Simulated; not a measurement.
# Where Sr sits on Pt(111)

Sr atoms on one face of a Pt(111) slab of four planes, one for every nine atoms of the outermost plane. The atoms were relaxed with LDA. Deeper planes are drawn paler.

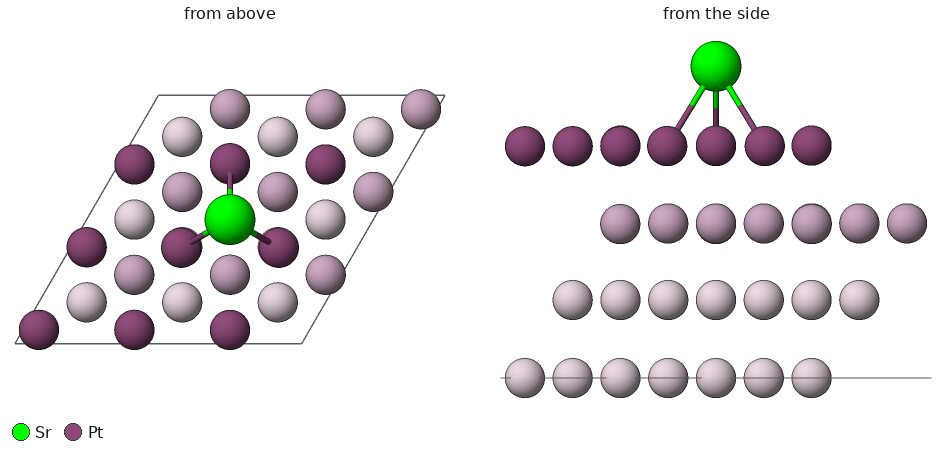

Each Sr sits in a hollow between three atoms, 2.31 Å above the outermost plane of Pt, with Sr–Pt distances of 2.83 Å. No atom of the second plane lies below it, which makes it the fcc hollow. Whether another site would be lower in energy isn't told by this run.

Run time: 22 min on 4 threads of Arm Neoverse V1, shared host (relaxation of atoms, LDA, SrPt36, 37 atoms, k-mesh 4×4×1, cutoff 420 eV).
